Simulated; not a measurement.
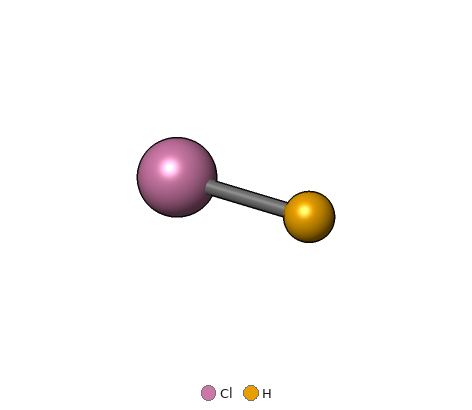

Harmonic vibrations computed with RKS PBE0-D4/def2-TZVP at a stationary point of the same level.

Q: How many imaginary frequencies does it have?

A: A minimum: no imaginary frequency, and the lowest mode lies at 2997 cm⁻¹.

Q: How many vibrational modes are there, and where do they lie?

A: 1 modes: 2997 cm⁻¹.

The PBE0-D4/def2-TZVP vibrational analysis behind this (2 atoms in its input) took 3.2 s (wall time) on 5 threads of AMD EPYC 7R13. The host was shared, and the program was a development build.
